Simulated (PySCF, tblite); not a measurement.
# C2H4O: diradical character

Aim: compute the diradical character of C2H4O (`C[C]O`).

Programs: tblite 0.8.0 and PySCF 2.14.0, with routines of our own; each step states its level. All values are computed. Atoms count from 0.

### Step 1. The starting structure

7 atoms, charge 0, high-spin multiplicity 3; geometry from: distance geometry.

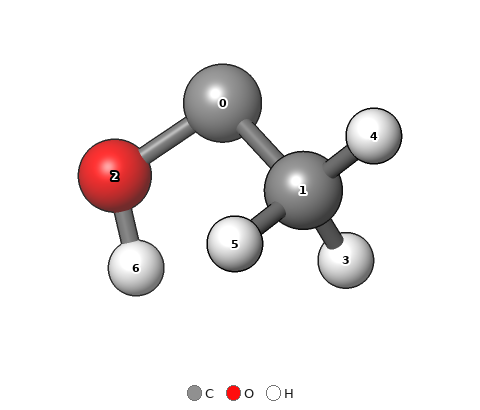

The starting geometry (carbon grey, oxygen red, hydrogen white).

### Step 2. Optimising the geometry with GFN2-xTB, multiplicity 3

The job: settings as JSON, then the geometry in Å.

```
{"job": {"kind": "relax", "method": "GFN2-xTB"}, "charge": 0, "multiplicity": 3}
C     -0.314700     1.046600    -0.263700
C      0.712400    -0.050600    -0.004700
O     -1.534300     0.483000     0.134800
H      0.569600    -0.789200    -0.814200
H      1.731500     0.361300     0.044300
H      0.393000    -0.549900     0.945100
H     -1.557400    -0.501300    -0.041700
```

On the command line:

```sh
> OMP_NUM_THREADS=1 python exch_run.py task.json out
```

This one command runs all jobs of the session in turn.

Output:

```text
step      E/eV     max force
  0    -276.76402    3.249
  1    -276.94214    1.513
  2    -277.06248    1.263
  3    -277.11633    0.775
  4    -277.18379    0.745
  5    -277.22923    0.751
  6    -277.27352    0.825
  7    -277.30899    0.600
  8    -277.34549    0.722
  9    -277.37462    0.573
 10    -277.39565    0.373
 11    -277.40688    0.284
 12    -277.41303    0.218
 13    -277.41723    0.237
 14    -277.42133    0.258
 15    -277.42735    0.303
 16    -277.43570    0.477
 17    -277.44733    0.493
 18    -277.47290    0.507
 19    -277.48667    0.316
 20    -277.49685    0.652
 21    -277.50902    0.313
 22    -277.51996    0.276
 23    -277.52742    0.224
 24    -277.53051    0.148
 25    -277.53050    0.287
 26    -277.53169    0.046
 27    -277.53183    0.037
 28    -277.53210    0.038
 29    -277.53220    0.034
 30    -277.53227    0.017
```

Relaxation path:

```csv
step,energy from step 0 (eV),largest force (eV/Å)
0,0.0000,3.2487
1,-0.1781,1.5130
2,-0.2985,1.2635
3,-0.3523,0.7755
4,-0.4198,0.7453
5,-0.4652,0.7513
6,-0.5095,0.8247
7,-0.5450,0.6005
8,-0.5815,0.7222
9,-0.6106,0.5731
10,-0.6316,0.3732
11,-0.6429,0.2843
12,-0.6490,0.2179
13,-0.6532,0.2370
14,-0.6573,0.2575
15,-0.6633,0.3028
16,-0.6717,0.4768
17,-0.6833,0.4926
18,-0.7089,0.5073
19,-0.7226,0.3158
20,-0.7328,0.6521
21,-0.7450,0.3134
22,-0.7559,0.2758
23,-0.7634,0.2243
24,-0.7665,0.1483
25,-0.7665,0.2867
26,-0.7677,0.0455
27,-0.7678,0.0374
28,-0.7681,0.0384
29,-0.7682,0.0343
30,-0.7682,0.0169
```

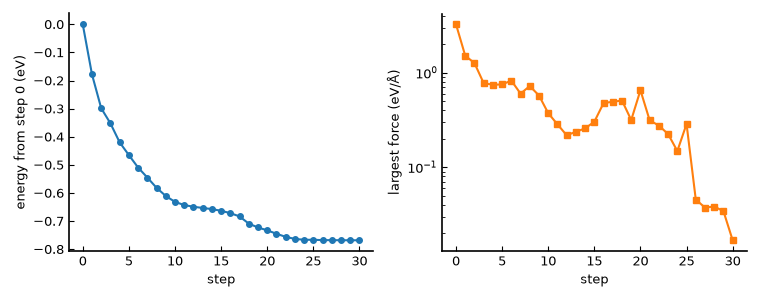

Energy and force, step by step.

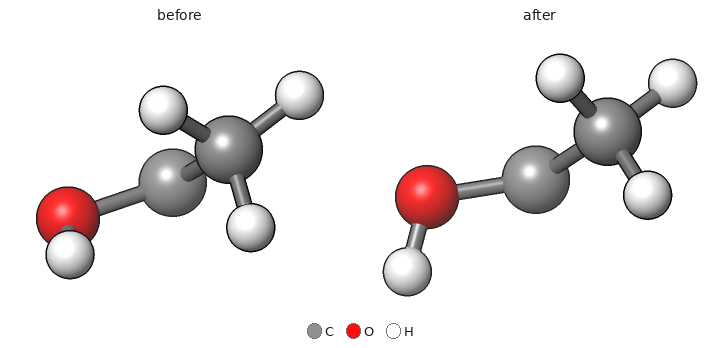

Before and after, at one scale.

Distances of close pairs at the start and the end, largest changes first:

```csv
bond,before (Å),after (Å),change (Å)
C0–O2,1.401,1.342,-0.059
C0–C1,1.525,1.470,-0.055
O2–H6,1.000,0.973,-0.027
C1–H5,1.120,1.095,-0.024
C1–H4,1.100,1.090,-0.011
C1–H3,1.105,1.099,-0.006
```

The final coordinates are the input of the step that follows.

### Step 3. Geometry optimisation at PBE0-D3(BJ)/def2-SVP, multiplicity 3

The job: settings as JSON, then the geometry in Å.

```
{"job": {"kind": "geom", "xc": "PBE0", "basis": "def2-SVP", "d3": "d3bj", "grid": 1, "mult": 3}, "charge": 0, "multiplicity": 3}
C     -0.407520     0.660950    -0.249842
C      0.819207    -0.110909    -0.003735
O     -1.620136     0.459437     0.288575
H      0.969576    -0.896923    -0.757699
H      1.690003     0.543164    -0.037544
H      0.776963    -0.588360     0.981070
H     -2.221326    -0.057651    -0.275079
```

Output:

```text
step   0  E = -153.41600843  max force = 0.016067
step   1  E = -153.41683651  max force = 0.001785
step   2  E = -153.41698310  max force = 0.002549
step   3  E = -153.41740186  max force = 0.003471
step   4  E = -153.41757073  max force = 0.001584
step   5  E = -153.41764876  max force = 0.000842
step   6  E = -153.41769551  max force = 0.000731
step   7  E = -153.41769985  max force = 0.000389
optimisation converged
```

It took 17 s on 1 thread of Arm Neoverse N1, shared host; peak memory 0.27 GiB.

Along the way:

```csv
step,energy from step 0 (eV),largest force component (eV/Å)
0,0.0000,0.8262
1,-0.0225,0.0918
2,-0.0265,0.1311
3,-0.0379,0.1785
4,-0.0425,0.0815
5,-0.0446,0.0433
6,-0.0459,0.0376
7,-0.0460,0.0200
```

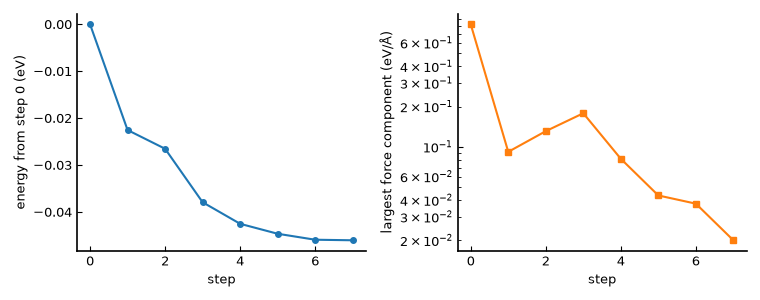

Energy and force, step by step.

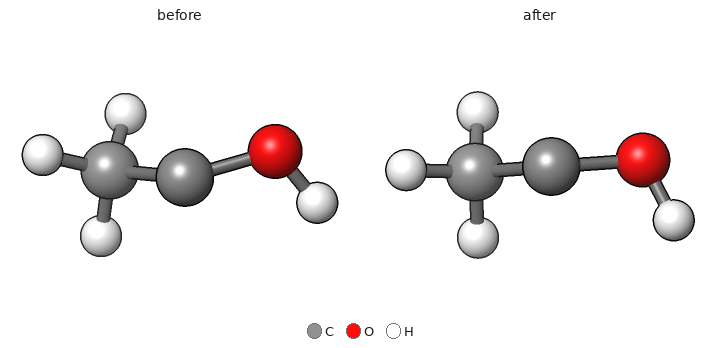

The geometry before (left) and after (right).

Close pairs (by a distance rule), those that changed most:

```csv
bond,before (Å),after (Å),change (Å)
C1–H5,1.095,1.107,+0.012
C1–H3,1.099,1.109,+0.010
C1–H4,1.090,1.099,+0.009
C0–O2,1.342,1.333,-0.009
C0–C1,1.470,1.476,+0.006
O2–H6,0.973,0.969,-0.004
```

The next job starts from the end point, and lists it.

```csv
at the end point,value
point group (found at 0.08 Å tolerance),C1
dipole moment (D),n/a
⟨S²⟩,2.005
```

### Step 4. Relaxing the molecule at PBE0-D3(BJ)/def2-SVP, multiplicity 1 (broken symmetry allowed)

The job: settings as JSON, then the geometry in Å.

```
{"job": {"kind": "geom", "xc": "PBE0", "basis": "def2-SVP", "d3": "d3bj", "grid": 1, "mult": 1, "from_first": true, "bs": true}, "charge": 0, "multiplicity": 1}
C     -0.423106     0.706900    -0.031176
C      0.807537    -0.105326     0.037642
O     -1.649255     0.289135     0.281934
H      0.798608    -0.946173    -0.685606
H      1.684174     0.518444    -0.186701
H      0.950059    -0.540618     1.045683
H     -2.161250     0.087346    -0.516031
```

Output:

```text
step   0  E = -153.41039552  max force = 0.028289
step   1  E = -153.42591303  max force = 0.027060
step   2  E = -153.44796900  max force = 0.023916
step   3  E = -153.44147346  max force = 0.035577
step   4  E = -153.45093167  max force = 0.008410
step   5  E = -153.45180938  max force = 0.007430
step   6  E = -153.45247050  max force = 0.001801
step   7  E = -153.45255499  max force = 0.001494
step   8  E = -153.45265074  max force = 0.002011
step   9  E = -153.43707182  max force = 0.033940
step  10  E = -153.45216789  max force = 0.010521
step  11  E = -153.45344108  max force = 0.003663
step  12  E = -153.45371517  max force = 0.003130
step  13  E = -153.45410039  max force = 0.004012
step  14  E = -153.45428395  max force = 0.001474
step  15  E = -153.45433084  max force = 0.001209
step  16  E = -153.45437736  max force = 0.000783
step  17  E = -153.45438671  max force = 0.000303
optimisation converged
```

Wall time 39 s (1 thread of Arm Neoverse N1, shared host); peak memory 0.27 GiB.

Along the way: (the energy doesn't fall at every step)

```csv
step,energy from step 0 (eV),largest force component (eV/Å)
0,0.0000,1.4547
1,-0.4223,1.3915
2,-1.0224,1.2298
3,-0.8457,1.8294
4,-1.1030,0.4325
5,-1.1269,0.3821
6,-1.1449,0.0926
7,-1.1472,0.0768
8,-1.1498,0.1034
9,-0.7259,1.7453
10,-1.1367,0.5410
11,-1.1713,0.1884
12,-1.1788,0.1610
13,-1.1893,0.2063
14,-1.1943,0.0758
15,-1.1955,0.0622
16,-1.1968,0.0403
17,-1.1971,0.0156
```

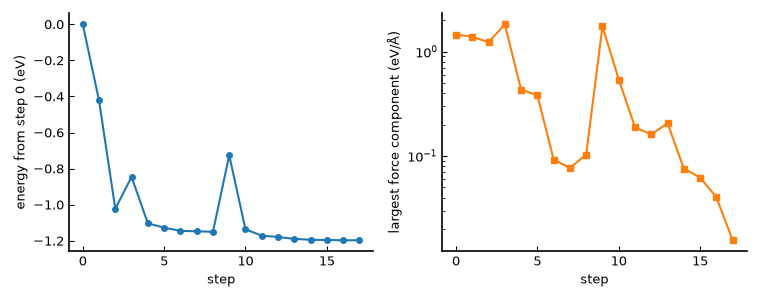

Energy and largest force along the relaxation.

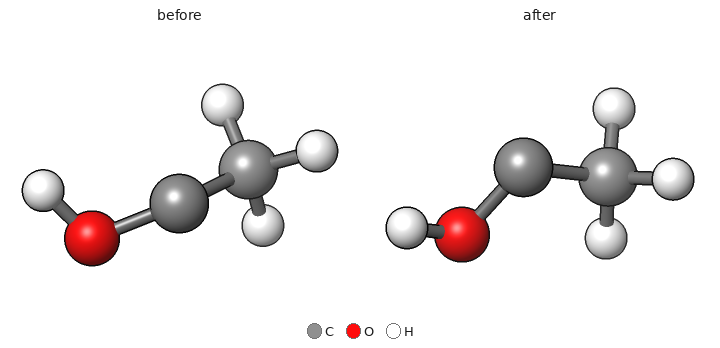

The geometry before (left) and after (right).

Distances of close pairs at the start and the end, largest changes first:

```csv
bond,before (Å),after (Å),change (Å)
C0–O2,1.333,1.309,-0.024
C0–C1,1.476,1.488,+0.012
C1–H3,1.109,1.104,-0.005
C1–H4,1.099,1.103,+0.004
C1–H5,1.107,1.105,-0.002
O2–H6,0.969,0.968,-0.002
```

The end geometry:

```xyz
7
charge 0, multiplicity 1
C    -0.4692    0.3560   -0.5889
C     0.7893   -0.1260    0.0414
O    -1.4581    0.0980    0.2291
H     1.2182   -0.8834   -0.6381
H     1.5182    0.7013    0.0302
H     0.6837   -0.5430    1.0595
H    -2.2753    0.4069   -0.1874
```

```csv
at the end point,value
dipole moment (D),n/a
⟨S²⟩,0.000
```

### Step 5. Diradical character: CASSCF and SC-NEVPT2/def2-TZVP (2,2), geometry of multiplicity 3

The job: settings as JSON, then the geometry in Å.

```
{"job": {"kind": "cas", "basis": "def2-TZVP", "active": "magnetic"}, "charge": 0, "high_spin_multiplicity": 3}
C     -0.423106     0.706900    -0.031176
C      0.807537    -0.105326     0.037642
O     -1.649255     0.289135     0.281934
H      0.798608    -0.946173    -0.685606
H      1.684174     0.518444    -0.186701
H      0.950059    -0.540618     1.045683
H     -2.161250     0.087346    -0.516031
```

Method: CASSCF and SC-NEVPT2/def2-TZVP spin states, gas phase.

Output:

```text
start orbitals: natural orbitals of the high-spin HF determinant (converged)
active space: 2 electrons in 2 orbitals, 11 closed; orbitals optimised for multiplicities 3 1
macro   0  E = -152.8633242943  dE =  0.000e+00  |g| = 1.956e-01
macro   1  E = -152.8675490440  dE = -4.225e-03  |g| = 4.953e-02
macro   2  E = -152.8680753138  dE = -5.263e-04  |g| = 1.900e-02
macro   3  E = -152.8681134731  dE = -3.816e-05  |g| = 7.979e-03
macro   4  E = -152.8681203306  dE = -6.858e-06  |g| = 2.907e-03
macro   5  E = -152.8681211902  dE = -8.596e-07  |g| = 9.231e-04
macro   6  E = -152.8681213505  dE = -1.603e-07  |g| = 3.600e-04
macro   7  E = -152.8681213713  dE = -2.082e-08  |g| = 1.379e-04
CASSCF converged, mean energy = -152.8681213713
2S+1 = 3  root 0  E(CAS) = -152.87618114  E(NEVPT2) = -153.39600976  occupations 1.000 1.000
2S+1 = 1  root 0  E(CAS) = -152.86006160  E(NEVPT2) = -153.38613468  occupations 1.827 0.173
2S+1 = 1  root 1  E(CAS) = -152.76852853  E(NEVPT2) = -153.33706468  occupations 1.082 0.918
2S+1 = 1  root 2  E(CAS) = -152.66780780  E(NEVPT2) = -153.24665959  occupations 1.830 0.170
D(spin-spin) = 0.6728 cm-1, E/D = 0.202
D(spin-orbit) = 0.1440 cm-1, D(total) = 0.8147 cm-1, E/D = 0.166
```

Run time: 4.3 s. Hardware: 1 thread of Arm Neoverse N1, shared host; peak memory 0.31 GiB.

From this job:

```csv
quantity,value
J (CASSCF),1769 cm⁻¹
J (NEVPT2),1084 cm⁻¹
low less high spin (NEVPT2),6.2 kcal/mol
diradical index y0,0.17
zero-field D,0.815 cm⁻¹
```

Mulliken spin populations of the high-spin state:

```csv
atom,value (e)
C0,1.87
C1,-0.01
O2,0.06
H3,0.03
H4,0.00
H5,0.03
H6,0.02
```

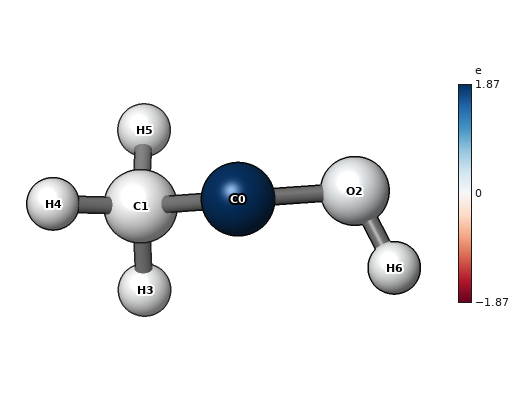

Mulliken spin populations of the high-spin state, as colours on the atoms.

### Step 6. Diradical character: CASSCF and SC-NEVPT2/def2-TZVP (2,2), geometry of multiplicity 3

The job, as its differences from that of step 5:

```diff
@@ -1,2 +1,2 @@
-{"job": {"kind": "cas", "basis": "def2-TZVP", "active": "magnetic"}, "charge": 0, "high_spin_multiplicity": 3}
+{"job": {"kind": "cas", "basis": "def2-TZVP", "active": "natural", "max": 6, "thr": 0.006, "orbitals": "high"}, "charge": 0, "high_spin_multiplicity": 3}
 C     -0.423106     0.706900    -0.031176
```

Method: CASSCF and SC-NEVPT2/def2-TZVP spin states, gas phase.

Output:

```text
start orbitals: natural orbitals of the high-spin HF determinant (converged)
active space: 2 electrons in 2 orbitals, 11 closed; orbitals optimised for multiplicities 3
macro   0  E = -152.8800865850  dE =  0.000e+00  |g| = 2.332e-02
macro   1  E = -152.8802371252  dE = -1.505e-04  |g| = 1.025e-02
macro   2  E = -152.8802696081  dE = -3.248e-05  |g| = 4.395e-03
macro   3  E = -152.8802724764  dE = -2.868e-06  |g| = 2.167e-03
macro   4  E = -152.8802732387  dE = -7.622e-07  |g| = 7.709e-04
macro   5  E = -152.8802733159  dE = -7.724e-08  |g| = 3.154e-04
macro   6  E = -152.8802733266  dE = -1.071e-08  |g| = 6.700e-05
CASSCF converged, mean energy = -152.8802733266
2S+1 = 3  root 0  E(CAS) = -152.88027333  E(NEVPT2) = -153.39610318  occupations 1.000 1.000
2S+1 = 1  root 0  E(CAS) = -152.84587646  E(NEVPT2) = -153.38049495  occupations 1.809 0.191
2S+1 = 1  root 1  E(CAS) = -152.78104152  E(NEVPT2) = -153.33622662  occupations 1.085 0.915
2S+1 = 1  root 2  E(CAS) = -152.67656978  E(NEVPT2) = -153.24878571  occupations 1.811 0.189
D(spin-spin) = 0.7122 cm-1, E/D = 0.162
D(spin-orbit) = 0.0975 cm-1, D(total) = 0.8082 cm-1, E/D = 0.142
```

Run time: 2.4 s. Hardware: 1 thread of Arm Neoverse N1, shared host; peak memory 0.31 GiB.

J and the spin gap of this run are not to be taken as properties: the orbitals were optimised for multiplicity 3 alone, so the other state lies too high.

### Step 7. Diradical character: HF/def2-TZVP, geometry of multiplicity 3

The job: settings as JSON, then the geometry in Å.

```
{"job": {"kind": "bs", "xc": "HF", "basis": "def2-TZVP", "rks": true, "grid": 1}, "charge": 0, "high_spin_multiplicity": 3}
C     -0.423106     0.706900    -0.031176
C      0.807537    -0.105326     0.037642
O     -1.649255     0.289135     0.281934
H      0.798608    -0.946173    -0.685606
H      1.684174     0.518444    -0.186701
H      0.950059    -0.540618     1.045683
H     -2.161250     0.087346    -0.516031
```

Method: HF/def2-TZVP high-spin, broken-symmetry and restricted single points, gas phase.

Output:

```text
high-spin state, multiplicity 3
final grid: 55112 points
cycle   1  E = -152.7971562614  dE =  3.140e-01  |g| = 3.385e-01  |ddm| = 1.722e+00
cycle   2  E = -152.8643579523  dE = -6.720e-02  |g| = 1.680e-01  |ddm| = 5.652e-01
cycle   3  E = -152.8793674262  dE = -1.501e-02  |g| = 6.739e-02  |ddm| = 1.577e-01
cycle   4  E = -152.8842897167  dE = -4.922e-03  |g| = 2.452e-02  |ddm| = 1.341e-01
cycle   5  E = -152.8853183518  dE = -1.029e-03  |g| = 1.226e-02  |ddm| = 6.578e-02
cycle   6  E = -152.8856079207  dE = -2.896e-04  |g| = 4.841e-03  |ddm| = 3.341e-02
cycle   7  E = -152.8856518247  dE = -4.390e-05  |g| = 1.689e-03  |ddm| = 1.295e-02
cycle   8  E = -152.8856564722  dE = -4.647e-06  |g| = 6.154e-04  |ddm| = 3.871e-03
cycle   9  E = -152.8856571101  dE = -6.379e-07  |g| = 2.550e-04  |ddm| = 1.463e-03
cycle  10  E = -152.8856572175  dE = -1.074e-07  |g| = 1.197e-04  |ddm| = 5.106e-04
cycle  11  E = -152.8856572429  dE = -2.543e-08  |g| = 4.655e-05  |ddm| = 2.499e-04
cycle  12  E = -152.8856572472  dE = -4.270e-09  |g| = 1.685e-05  |ddm| = 1.084e-04
converged SCF energy = -152.8856572472

broken-symmetry state, M_S = 0, start: spins of the second site flipped
final grid: 25432 points
cycle   1  E = -152.8618098851  dE = -1.615e-02  |g| = 4.915e-02  |ddm| = 2.170e-01
cycle   2  E = -152.8662547178  dE = -4.445e-03  |g| = 2.809e-02  |ddm| = 1.068e-01
cycle   3  E = -152.8690896558  dE = -2.835e-03  |g| = 1.519e-02  |ddm| = 1.099e-01
cycle   4  E = -152.8700952287  dE = -1.006e-03  |g| = 8.123e-03  |ddm| = 6.070e-02
cycle   5  E = -152.8704133307  dE = -3.181e-04  |g| = 2.872e-03  |ddm| = 4.309e-02
cycle   6  E = -152.8704407299  dE = -2.740e-05  |g| = 1.363e-03  |ddm| = 1.107e-02
cycle   7  E = -152.8704455048  dE = -4.775e-06  |g| = 4.473e-04  |ddm| = 5.538e-03
cycle   8  E = -152.8704459078  dE = -4.030e-07  |g| = 1.836e-04  |ddm| = 1.091e-03
cycle   9  E = -152.8704459885  dE = -8.074e-08  |g| = 7.407e-05  |ddm| = 5.508e-04
cycle  10  E = -152.8704460040  dE = -1.551e-08  |g| = 4.568e-05  |ddm| = 2.283e-04
cycle  11  E = -152.8704460118  dE = -7.770e-09  |g| = 3.636e-05  |ddm| = 1.333e-04
converged SCF energy = -152.8704460118

<S^2> high spin = 2.0143, broken symmetry = 0.8079
E(HS) - E(BS) = -3338.48 cm-1
J_noodleman = 3338.48 cm-1
J_unprojected = 1669.24 cm-1
J_yamaguchi = 2767.45 cm-1

restricted closed-shell singlet
final grid: 25432 points
cycle   1  E = -152.8457964716  dE = -1.466e-02  |g| = 5.191e-02  |ddm| = 4.856e-01
cycle   2  E = -152.8469453335  dE = -1.149e-03  |g| = 1.990e-02  |ddm| = 1.297e-01
cycle   3  E = -152.8471454891  dE = -2.002e-04  |g| = 1.091e-02  |ddm| = 4.910e-02
cycle   4  E = -152.8472063605  dE = -6.087e-05  |g| = 2.829e-03  |ddm| = 3.054e-02
cycle   5  E = -152.8472139379  dE = -7.577e-06  |g| = 1.212e-03  |ddm| = 9.355e-03
cycle   6  E = -152.8472164379  dE = -2.500e-06  |g| = 7.231e-04  |ddm| = 4.169e-03
cycle   7  E = -152.8472177086  dE = -1.271e-06  |g| = 5.229e-04  |ddm| = 2.643e-03
cycle   8  E = -152.8472187942  dE = -1.086e-06  |g| = 2.953e-04  |ddm| = 3.539e-03
cycle   9  E = -152.8472192320  dE = -4.378e-07  |g| = 7.460e-05  |ddm| = 3.441e-03
cycle  10  E = -152.8472192478  dE = -1.586e-08  |g| = 2.141e-05  |ddm| = 6.458e-04
cycle  11  E = -152.8472192484  dE = -6.199e-10  |g| = 7.170e-06  |ddm| = 1.365e-04
converged SCF energy = -152.8472192484
```

It took 2.5 s on 1 thread of Arm Neoverse N1, shared host; peak memory 0.31 GiB.

From this job:

```csv
quantity,value
J (Yamaguchi),2767 cm⁻¹
"low less high spin, projected",15.9 kcal/mol
closed shell less high spin (no spin gap: the broken-symmetry state lies far lower),24.1 kcal/mol
```

[end of part 1 of 4]
